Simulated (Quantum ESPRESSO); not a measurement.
# Electron bands of WSe₂

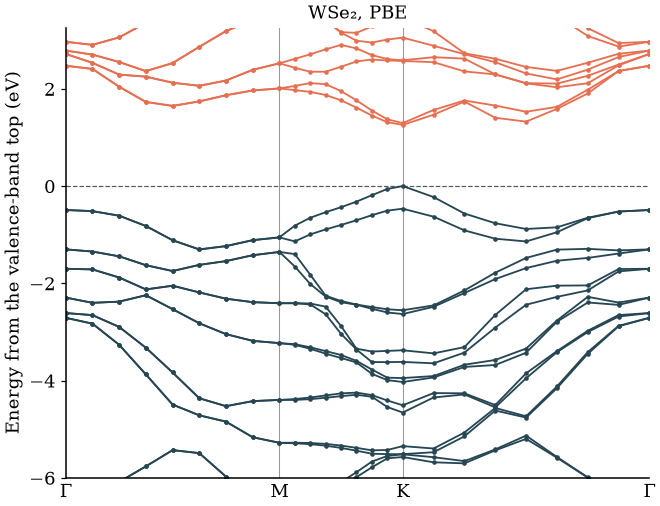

A single layer of WSe₂ with a hexagonal cell, 3.4 Å from its lowest to its highest nuclei, a = 3.322 Å in the plane. These bands were calculated in Quantum ESPRESSO with the PBE functional and spin–orbit coupling (a plane-wave cutoff of 1415 eV). Dots are the computed points. Zero is the top of the valence band.

Both band edges lie at K on this path. The gap is 1.26 eV and direct on this path, to within 0.01 eV. Gaps from PBE tend to fall short of measured ones, often by a third or more.

| point | highest filled (eV) | lowest empty (eV) | difference (eV) |
| --- | --- | --- | --- |
| Γ | −0.49 | 2.47 | 2.97 |
| M | −1.06 | 2.01 | 3.06 |
| K | 0.00 | 1.26 | 1.26 |

Wall times in the study that this comes from, which may hold more runs than are used here (Quantum ESPRESSO's pw.x, PBE, spin-orbit, WSe2, 3 atoms, cutoff 104 Ry), all on 16 MPI ranks of Intel Xeon 6975P-C (Granite Rapids), shared host:

| run | k-mesh | wall time |
| --- | --- | --- |
| SCF | 12×12×1 | 77 s |
| bands at fixed density | – | 23 s |

Each time is that of one step. Some steps read the files of earlier runs, which need not all be listed here.

[This study's Quantum ESPRESSO runs used version 7.5.]
